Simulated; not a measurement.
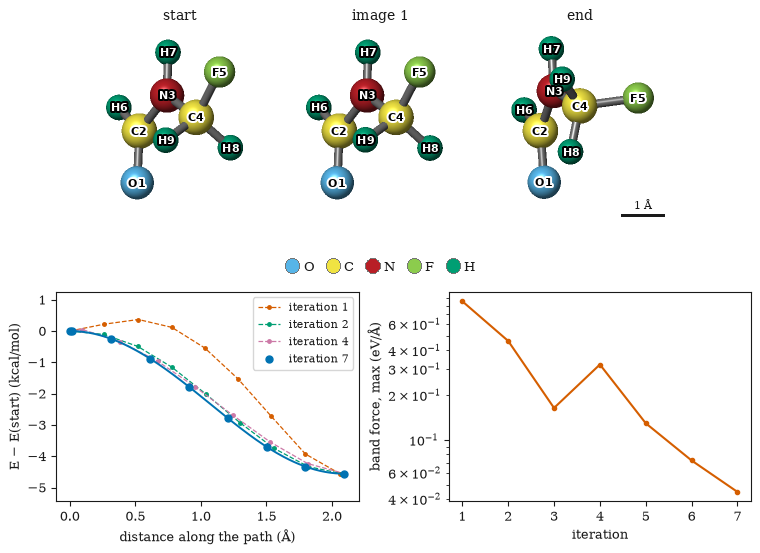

A search for the minimum-energy path of C2H4FNO by the nudged elastic band. Images are numbered from 0 (start) to 8 (end). The plot follows the band through its iterations. The picture is a ball-and-stick view, seen from a free direction.

Computed with RKS PBE-D4/def2-SVP. Set-up: 7 movable images; climbing image; force threshold 0.05 eV/Å; iteration limit 60; starting path by image-dependent pair potential.

### How did the profile develop, and is the result final?

The run is converged, with reservations. The band converged in 7 iterations. The largest component of the band force went from 0.86 to 0.045 eV/Å. The climbing image converged on the top of the path. Its vibrational analysis gives one imaginary mode (132i cm⁻¹), as a transition state must have. So low a barrier is close to what the force threshold can resolve. The first iteration put the highest image at 0.37 kcal/mol. Forward barrier 0.00 kcal/mol, backward barrier 4.56 kcal/mol, with image 1 at the top; the reaction energy is −4.56 kcal/mol.

Wall-clock times: PBE-D4/def2-SVP vibrational analysis, 43 s; PBE-D4/def2-SVP path search (9 atoms), 68 s. They ran on one thread of Intel Xeon 6975P-C (Granite Rapids). This isn't a like-for-like benchmark. The hosts were shared with other jobs. The program was a development build.
